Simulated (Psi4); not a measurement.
# CH₅OSi: single-point calculation

The run: single-point calculation of CH₅OSi, multiplicity 2. Method and program: MP2/cc-pVTZ, UHF (Psi4 1.11).

The geometry comes from this level: PBE0-D4/def2-TZVP.

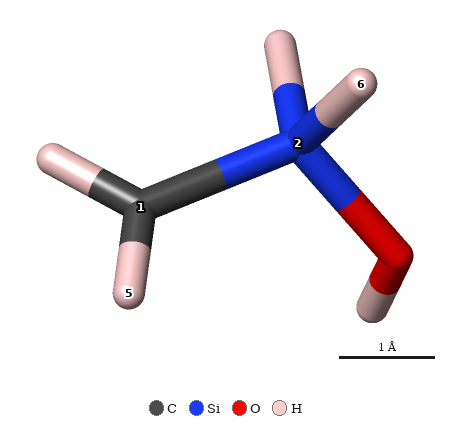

**Figure 1.** The structure as given in the input (stick view, seen at a tilt; atoms are numbered from 1 in the order of the input). Bond lengths as drawn: C–H 1.09 Å, C–Si 1.84 Å, H–O 0.96 Å, H–Si 1.48 to 1.49 Å and O–Si 1.65 Å.

Results in brief

```tsv
quantity	value
outcome	converged
total energy	−405.152323 hartree
SCF energy	−404.641400 hartree
MP2 energy	−405.152323 hartree
correlation energy	−0.510923 hartree
basis functions	164
⟨S²⟩	0.761
hardware	1 thread of Intel Xeon (Granite Rapids), 16 GiB of memory available, shared host
wall time	4.2 s
peak memory	0.37 GiB
```

Input (input.in)
```
memory 1.6 GB

molecule molecule1 {
  0 2
  C     -0.861500     0.517800    -0.791400
  Si     0.654000    -0.005200     0.111100
  O      0.302800    -0.724400     1.554400
  H     -0.970800     0.416800    -1.867000
  H     -1.703100     0.991500    -0.293300
  H      1.495600     1.161100     0.480600
  H      1.431000    -0.912300    -0.779800
  H     -0.255800    -1.502300     1.529400
  symmetry c1
}

set basis cc-pVTZ
set reference uhf
set scf_type df
set num_frozen_docc 7
set diis false
set scf_initial_accelerator none
set maxiter 80

result = energy('mp2')
```

Launch command:
```bash
psi4 input.in input.out -n 1
```

Output
```
Psi4 1.11 release

   => Loading Basis Set <=

    Name: CC-PVTZ
    Role: ORBITAL
    Keyword: BASIS

         ---------------------------------------------------------
                                   SCF
                              UHF Reference
                        1 Threads,   1525 MiB Core
         ---------------------------------------------------------

  ==> Geometry <==

    Molecular point group: c1
    Full point group: C1

    Geometry (in Angstrom), charge = 0, multiplicity = 2:

       Center              X                  Y                   Z               Mass
    ------------   -----------------  -----------------  -----------------  -----------------
         C           -1.071282709828     0.605695425647    -1.078832814447    12.000000000000
         SI           0.444217290172     0.082695425647    -0.176332814447    27.976926534650
         O            0.093017290172    -0.636504574353     1.266967185553    15.994914619570
         H           -1.180582709828     0.504695425647    -2.154432814447     1.007825032230
         H           -1.912882709828     1.079395425647    -0.580732814447     1.007825032230
         H            1.285817290172     1.248995425647     0.193167185553     1.007825032230
         H            1.221217290172    -0.824404574353    -1.067232814447     1.007825032230
         H           -0.465582709828    -1.414404574353     1.241967185553     1.007825032230

  Running in c1 symmetry.

  Rotational constants: A =      0.69777  B =      0.23094  C =      0.18992 [cm^-1]
  Rotational constants: A =  20918.76274  B =   6923.44326  C =   5693.59411 [MHz]
  Nuclear repulsion =  108.932753329125006

  Charge       = 0
  Multiplicity = 2
  Electrons    = 33
  Nalpha       = 17
  Nbeta        = 16

  ==> Algorithm <==

  SCF Algorithm Type is DF.
  DIIS disabled.
  MOM disabled.
  Fractional occupation disabled.
  Guess Type is SAD.
  Energy threshold   = 1.00e-08
  Density threshold  = 1.00e-08
  Integral threshold = 1.00e-12

  ==> Primary Basis <==

  Basis Set: CC-PVTZ
    Blend: CC-PVTZ
    Number of shells: 62
    Number of basis functions: 164
    Number of Cartesian functions: 184
    Spherical Harmonics?: true
    Max angular momentum: 3

   => Loading Basis Set <=

    Name: (CC-PVTZ AUX)
    Role: JKFIT
    Keyword: DF_BASIS_SCF

  ==> Integral Setup <==

  DFHelper Memory: AOs need 0.092 GiB; user supplied 1.118 GiB.
  SCF_SUBTYPE=INCORE selected. In-core MEM_DF algorithm will be used.
  Using in-core AOs.

  ==> MemDFJK: Density-Fitted J/K Matrices <==

    J tasked:                   Yes
    K tasked:                   Yes
    wK tasked:                   No
    Memory [MiB]:              1144
    Algorithm:                 Core
    Schwarz Cutoff:           1E-12
    Mask sparsity (%):       1.4277
    Fitting Condition:        1E-10

   => Auxiliary Basis Set <=

  Basis Set: (CC-PVTZ AUX)
    Blend: CC-PVTZ-JKFIT
    Number of shells: 137
    Number of basis functions: 429
    Number of Cartesian functions: 512
    Spherical Harmonics?: true
    Max angular momentum: 4

  Minimum eigenvalue in the overlap matrix is 1.5679098531E-03.
  Reciprocal condition number of the overlap matrix is 2.6319600281E-04.
    Using symmetric orthogonalization.

  ==> Pre-Iterations <==

  SCF Guess: Superposition of Atomic Densities via on-the-fly atomic UHF (no occupation information).

   -------------------------
    Irrep   Nso     Nmo
   -------------------------
     A        164     164
   -------------------------
    Total     164     164
   -------------------------

  ==> Iterations <==

                           Total Energy        Delta E     RMS |[F,P]|

   @DF-UHF iter SAD:  -403.64028986485368   -4.03640e+02   0.00000e+00
   @DF-UHF iter   1:  -404.49836154717792   -8.58072e-01   3.11104e-03
   @DF-UHF iter   2:  -404.60356142340970   -1.05200e-01   1.85952e-03
   @DF-UHF iter   3:  -404.62791934275276   -2.43579e-02   1.22720e-03
   @DF-UHF iter   4:  -404.63560471557429   -7.68537e-03   8.11081e-04
   @DF-UHF iter   5:  -404.63878525179410   -3.18054e-03   5.58757e-04
   @DF-UHF iter   6:  -404.64018185442620   -1.39660e-03   3.78971e-04
   @DF-UHF iter   7:  -404.64083260464531   -6.50750e-04   2.61019e-04
   @DF-UHF iter   8:  -404.64113372798408   -3.01123e-04   1.78182e-04
   @DF-UHF iter   9:  -404.64127542651494   -1.41699e-04   1.22449e-04
   @DF-UHF iter  10:  -404.64134162851394   -6.62020e-05   8.38001e-05
   @DF-UHF iter  11:  -404.64137276980540   -3.11413e-05   5.75128e-05
   @DF-UHF iter  12:  -404.64138736386155   -1.45941e-05   3.94054e-05
   @DF-UHF iter  13:  -404.64139422469526   -6.86083e-06   2.70262e-05
   @DF-UHF iter  14:  -404.64139744435795   -3.21966e-06   1.85275e-05
   @DF-UHF iter  15:  -404.64139895756551   -1.51321e-06   1.27028e-05
   @DF-UHF iter  16:  -404.64139966819249   -7.10627e-07   8.71065e-06
   @DF-UHF iter  17:  -404.64140000216605   -3.33974e-07   5.97121e-06
   @DF-UHF iter  18:  -404.64140015907168   -1.56906e-07   4.09521e-06
   @DF-UHF iter  19:  -404.64140023281902   -7.37473e-08   2.80703e-06
   @DF-UHF iter  20:  -404.64140026747617   -3.46571e-08   1.92531e-06
   @DF-UHF iter  21:  -404.64140028376687   -1.62907e-08   1.31961e-06
   @DF-UHF iter  22:  -404.64140029142629   -7.65942e-09   9.05170e-07
   @DF-UHF iter  23:  -404.64140029502585   -3.59955e-09   6.20377e-07
   @DF-UHF iter  24:  -404.64140029671938   -1.69354e-09   4.25565e-07
   @DF-UHF iter  25:  -404.64140029751536   -7.95978e-10   2.91658e-07
   @DF-UHF iter  26:  -404.64140029788956   -3.74200e-10   2.00083e-07
   @DF-UHF iter  27:  -404.64140029806589   -1.76328e-10   1.37120e-07
   @DF-UHF iter  28:  -404.64140029814820   -8.23093e-11   9.40730e-08
   @DF-UHF iter  29:  -404.64140029818765   -3.94493e-11   6.44668e-08
   @DF-UHF iter  30:  -404.64140029820589   -1.82467e-11   4.42316e-08
   @DF-UHF iter  31:  -404.64140029821488   -8.98126e-12   3.03098e-08
   @DF-UHF iter  32:  -404.64140029821812   -3.24007e-12   2.07977e-08
   @DF-UHF iter  33:  -404.64140029822011   -1.98952e-12   1.42509e-08
   @DF-UHF iter  34:  -404.64140029822136   -1.25056e-12   9.77948e-09
  Energy and wave function converged.

  ==> Post-Iterations <==

   @Spin Contamination Metric:   1.060803706E-02
   @S^2 Expected:                7.500000000E-01
   @S^2 Observed:                7.606080371E-01
   @S   Expected:                5.000000000E-01
   @S   Observed:                5.000000000E-01

    Orbital Energies [Eh]
    ---------------------

    Alpha Occupied:

       1A    -68.789547     2A    -20.553255     3A    -11.235706
       4A     -6.133971     5A     -4.241161     6A     -4.240671
       7A     -4.239975     8A     -1.338929     9A     -0.952188
      10A     -0.743783    11A     -0.636750    12A     -0.590713
      13A     -0.554811    14A     -0.541627    15A     -0.479505
      16A     -0.461529    17A     -0.389747

    Alpha Virtual:

      18A      0.139277    19A      0.149733    20A      0.192260
      21A      0.198608    22A      0.202118    23A      0.228893
      24A      0.234482    25A      0.316250    26A      0.358298
      27A      0.377417    28A      0.389797    29A      0.396180
      30A      0.415559    31A      0.449311    32A      0.467488
      33A      0.508840    34A      0.515085    35A      0.590741
      36A      0.617244    37A      0.633474    38A      0.638563
      39A      0.653899    40A      0.714333    41A      0.731998
      42A      0.756790    43A      0.777107    44A      0.866018
      45A      0.895004    46A      0.914065    47A      0.945107
      48A      0.955668    49A      1.009520    50A      1.048480
      51A      1.081116    52A      1.105434    53A      1.118103
      54A      1.131761    55A      1.150400    56A      1.178445
      57A      1.193412    58A      1.231381    59A      1.272275
      60A      1.309588    61A      1.366470    62A      1.374291
      63A      1.402605    64A      1.423234    65A      1.461532
      66A      1.504175    67A      1.545504    68A      1.560390
      69A      1.580347    70A      1.611060    71A      1.631487
      72A      1.653428    73A      1.698719    74A      1.714028
      75A      1.763106    76A      1.815484    77A      1.857033
      78A      1.913300    79A      2.163761    80A      2.245299
      81A      2.320009    82A      2.364856    83A      2.468350
      84A      2.505268    85A      2.559912    86A      2.665954
      87A      2.727728    88A      2.759145    89A      2.792240
      90A      2.890549    91A      2.975552    92A      2.991965
      93A      3.047745    94A      3.070542    95A      3.152995
      96A      3.211904    97A      3.282255    98A      3.306083
      99A      3.341836   100A      3.381627   101A      3.396031
     102A      3.470681   103A      3.535781   104A      3.552517
     105A      3.583224   106A      3.598915   107A      3.618039
     108A      3.632870   109A      3.666717   110A      3.682214
     111A      3.741714   112A      3.757459   113A      3.805677
     114A      3.864835   115A      3.912497   116A      3.929790
     117A      3.981769   118A      4.009192   119A      4.036274
     120A      4.081968   121A      4.095767   122A      4.117074
     123A      4.162929   124A      4.177391   125A      4.203469
     126A      4.226830   127A      4.265388   128A      4.319488
     129A      4.325707   130A      4.353446   131A      4.361067
     132A      4.387093   133A      4.409958   134A      4.480010
     135A      4.504126   136A      4.593308   137A      4.611545
     138A      4.836050   139A      4.982802   140A      4.995019
     141A      5.046655   142A      5.083074   143A      5.169219
     144A      5.237114   145A      5.329190   146A      5.446112
     147A      5.536452   148A      5.570547   149A      5.673508
     150A      5.700287   151A      5.904517   152A      5.928903
     153A      5.955810   154A      6.156158   155A      6.976744
     156A      7.053241   157A      7.077975   158A      7.095453
     159A      7.178011   160A      7.190930   161A      7.574564
     162A      7.786116   163A     11.604654   164A     11.882323

    Beta Occupied:

       1A    -68.790181     2A    -20.552889     3A    -11.215091
       4A     -6.134904     5A     -4.241768     6A     -4.241447
       7A     -4.241271     8A     -1.337650     9A     -0.867532
      10A     -0.739749    11A     -0.632209    12A     -0.578682
      13A     -0.546263    14A     -0.537121    15A     -0.461793
      16A     -0.450217

    Beta Virtual:

      17A      0.073762    18A      0.149144    19A      0.162047
      20A      0.193847    21A      0.202678    22A      0.206645
      23A      0.232812    24A      0.250353    25A      0.319055
      26A      0.367337    27A      0.379391    28A      0.397693
      29A      0.413772    30A      0.429225    31A      0.456359
      32A      0.482489    33A      0.527162    34A      0.586667
      35A      0.598177    36A      0.627038    37A      0.651238
      38A      0.665837    39A      0.676014    40A      0.720921
      41A      0.735902    42A      0.764173    43A      0.790018
      44A      0.872492    45A      0.898786    46A      0.924590
      47A      0.951584    48A      0.968079    49A      1.012835
      50A      1.053186    51A      1.087181    52A      1.107119
      53A      1.122139    54A      1.143734    55A      1.153392
      56A      1.183369    57A      1.209247    58A      1.246381
      59A      1.274430    60A      1.325530    61A      1.368901
      62A      1.390454    63A      1.407545    64A      1.431787
      65A      1.464827    66A      1.507021    67A      1.550172
      68A      1.566351    69A      1.585072    70A      1.617627
      71A      1.635648    72A      1.664744    73A      1.701621
      74A      1.716690    75A      1.769673    76A      1.828398
      77A      1.861064    78A      1.915771    79A      2.165088
      80A      2.246974    81A      2.322022    82A      2.373385
      83A      2.510897    84A      2.543436    85A      2.560886
      86A      2.672058    87A      2.736850    88A      2.775337
      89A      2.807898    90A      2.905363    91A      2.977972
      92A      3.016951    93A      3.074577    94A      3.078909
      95A      3.168145    96A      3.229230    97A      3.288378
      98A      3.337073    99A      3.373577   100A      3.402572
     101A      3.416534   102A      3.493419   103A      3.543751
     104A      3.556230   105A      3.584244   106A      3.604258
     107A      3.622314   108A      3.643864   109A      3.682844
     110A      3.687935   111A      3.748221   112A      3.759626
     113A      3.809745   114A      3.867946   115A      3.914078
     116A      3.931600   117A      3.983476   118A      4.013711
     119A      4.039005   120A      4.083011   121A      4.099266
     122A      4.118650   123A      4.163799   124A      4.178794
     125A      4.204948   126A      4.227794   127A      4.266051
     128A      4.321588   129A      4.328265   130A      4.354336
     131A      4.361551   132A      4.385818   133A      4.411890
     134A      4.481840   135A      4.505192   136A      4.593563
     137A      4.612322   138A      4.836943   139A      4.983556
     140A      4.995447   141A      5.053696   142A      5.092037
     143A      5.172973   144A      5.254357   145A      5.334411
     146A      5.447002   147A      5.538664   148A      5.573381
     149A      5.674115   150A      5.701144   151A      5.905603
     152A      5.929424   153A      5.956189   154A      6.159545
     155A      6.976975   156A      7.053714   157A      7.078288
     158A      7.095880   159A      7.178406   160A      7.191297
     161A      7.574821   162A      7.786473   163A     11.619280
     164A     11.883222

    Final Occupation by Irrep:
              A
    DOCC [    16 ]
    SOCC [     1 ]
    NA   [    17 ]
    NB   [    16 ]

  @DF-UHF Final Energy:  -404.64140029822136

   => Energetics <=

    Nuclear Repulsion Energy =            108.9327533291250063
    One-Electron Energy =                -775.4556764630581256
    Two-Electron Energy =                 261.8815228357117348
    Total Energy =                       -404.6414002982213560

  UHF NO Occupations:
  HONO-2 :   15  A 1.9992287
  HONO-1 :   16  A 1.9963367
  HONO-0 :   17  A 1.0000000
  LUNO+0 :   18  A 0.0036633
  LUNO+1 :   19  A 0.0007713
  LUNO+2 :   20  A 0.0006334
  LUNO+3 :   21  A 0.0002234

Computation Completed

Properties will be evaluated at   0.000000,   0.000000,   0.000000 [a0]

Properties computed using the SCF density matrix

 Multipole Moments:

 ------------------------------------------------------------------------------------
     Multipole            Electronic (a.u.)      Nuclear  (a.u.)        Total (a.u.)
 ------------------------------------------------------------------------------------

 L = 1.  Multiply by 2.5417464519 to convert [e a0] to [Debye]
 Dipole X            :          0.4389930           -0.9760991           -0.5371061
 Dipole Y            :         -0.8398929            0.5558611           -0.2840317
 Dipole Z            :          1.8131098           -2.2169943           -0.4038845
 Magnitude           :                                                    0.7295750

 ------------------------------------------------------------------------------------

	total time  =          3 seconds =       0.05 minutes

  //>>>>>>>>>>>>>>>>>>>>>>>>>>>>>>>>>>>//
  //               DFMP2               //
  //<<<<<<<<<<<<<<<<<<<<<<<<<<<<<<<<<<<//

   => Loading Basis Set <=

    Name: (CC-PVTZ AUX)
    Role: RIFIT
    Keyword: DF_BASIS_MP2

	 --------------------------------------------------------
	                          DF-MP2
	      2nd-Order Density-Fitted Moller-Plesset Theory
	              UMP2 Wavefunction,   1 Threads

	 --------------------------------------------------------

	 --------------------------------------------------------
	                 NBF =   164, NAUX =   434
	 --------------------------------------------------------
	   CLASS    FOCC     OCC    AOCC    AVIR     VIR    FVIR
	   ALPHA       7      17      10     147     147       0
	    BETA       7      16       9     148     148       0
	 --------------------------------------------------------

	-----------------------------------------------------------
	 ==================> DF-MP2 Energies <====================
	-----------------------------------------------------------
	 Reference Energy          =    -404.6414002982213560 [Eh]
	 Singles Energy            =      -0.0000000000000000 [Eh]
	 Same-Spin Energy          =      -0.1129402198572513 [Eh]
	 Opposite-Spin Energy      =      -0.3979827442584996 [Eh]
	 Correlation Energy        =      -0.5109229641157509 [Eh]
	 Total Energy              =    -405.1523232623371200 [Eh]
	-----------------------------------------------------------
	 ================> DF-SCS-MP2 Energies <==================
	-----------------------------------------------------------
	 SCS Same-Spin Scale       =       0.3333333333333333 [-]
	 SCS Opposite-Spin Scale   =       1.2000000000000000 [-]
	 SCS Same-Spin Energy      =      -0.0376467399524171 [Eh]
	 SCS Opposite-Spin Energy  =      -0.4775792931101995 [Eh]
	 SCS Correlation Energy    =      -0.5152260330626166 [Eh]
	 SCS Total Energy          =    -405.1566263312839737 [Eh]
	-----------------------------------------------------------

	total time  =          1 seconds =       0.02 minutes

    Psi4 run time: 0:00:03.45
```
